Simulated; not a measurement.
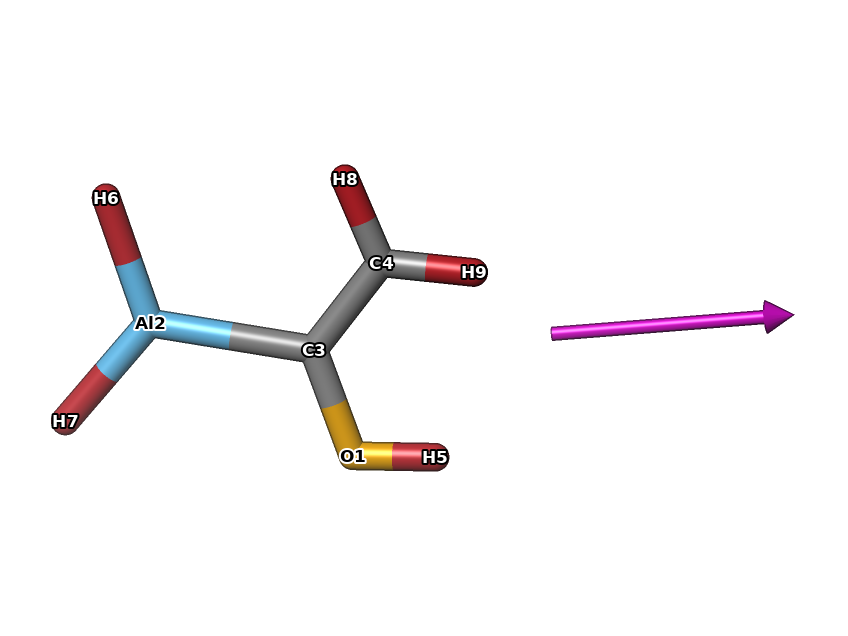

The arrow beside the molecule shows the direction of the dipole moment, from the negative to the positive end (its length means nothing). The geometry was computed by an optimisation with PBE-D4/def2-SVP. No frequency run is at hand to confirm it as a minimum. Level of theory: RKS PBE-D4/def2-SVP.

### How large is the dipole moment?

1.57 D; it points from the side of H7 to the side of H9 (the outermost atoms at the two ends).

The run behind this (9 atoms in its input) took 41 s (wall time) on 2 threads of Arm Neoverse V1. The host was shared, and the program was a development build.
